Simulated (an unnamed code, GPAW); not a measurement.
## Pd chain with one Cu atom in line: current against bias, fitted and tested on a withheld row

System: Pd chain with one Cu atom in line, 16 Pd and 1 Cu in the cell. Cell as run: a = 9.000, b = 9.000, c = 42.246 Å, angles 90.0, 90.0, 90.0°, 17 atoms.

Method: unnamed-code plane waves; relaxation of the junction with the lead ends held; PAW set soft_1; GPAW LCAO, PAW setups; Landauer transmission from Green's functions with principal layers (ASE), zero bias (GPAW 26.7.0). Settings shared by all rows: DZP basis, PBE, grid spacing 0.2 Å, smearing width 0.1 eV, energies (-2, 2, 0.025) eV, broadening 0.0001 eV, 1×1×2 SCF mesh, 9 k-points along the leads, period 12.5 Å, temperature 300 K. The run had no spin polarisation, so a magnetic state, which chains and small molecules with open shells often have, wasn't tested. The currents use the zero-bias T(E) throughout, which holds only while the bias is small against the distance to the nearest feature.

Current through one cell, from the zero-bias transmission. not self-consistent under bias; the bias window is split evenly.

Computed values, one withheld:

```tsv
bias (V)	current (μA)
0.1	11.6
0.2	23.0
0.5	56.8
1	111.9
1.5	?
2	239.2
```

Fit the rows given and predict the current at bias = 1.5 V.

**Law.** With a transmission fixed at zero bias and a window split evenly, the current is odd in the bias: the first term is the conductance and the next ones follow the change of the transmission across the window. In symbols, I = c1 V + c3 V³ + c5 V⁵, with current in μA.

**Fit.** Least squares on 5 rows gives c1 = 114.732, c3 = -4.1979 and c5 = 1.3537.

```tsv
bias (V)	computed	fit	computed − fit
0.1	11.6	11.47	0.13
0.2	23.0	22.91	0.09
0.5	56.8	56.88	-0.08
1	111.9	111.89	0.01
2	239.2	239.20	0.00
```

In this fit the linear term is a conductance of 1.48 G₀ (G₀ = 77.48 μS).

**Prediction.** At bias = 1.5 V the law predicts 168.21 μA. The computed value is 176.7 μA, 8.49 above the prediction (5.0 % of it). The row lies between fitted rows, so this is an interpolation. The miss is 110 times the rms residual of the fit, 0.08.

So the prediction fails: the law follows the fitted rows but not this one.

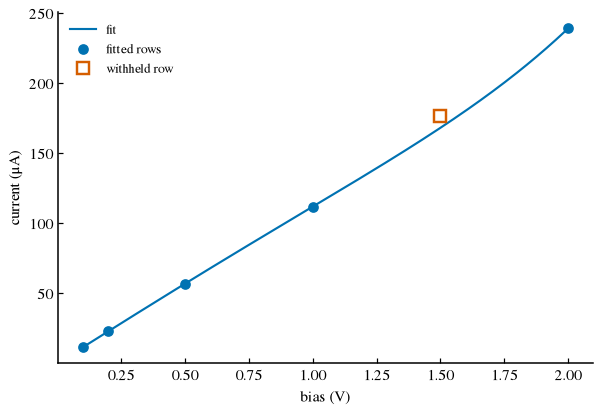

The rows, the fitted law and the withheld row.

The run (GPAW, transmission, PBE, LCAO, CuPd16, 17 atoms, k-mesh 1×1×2, basis dzp, transverse mesh 1×1) took 8.1 min on 1 thread of Arm Neoverse V1, shared host.

[Logs are printed without paths, hosts, clocks, repeated set-up lines and the standing remarks that a program may print on its own settings, such as how far it seeks lower states.]

[Hosts, paths, dates, database ids (printed as entryN), source tags and the programs' standing remarks are cut or masked in the printed files.]
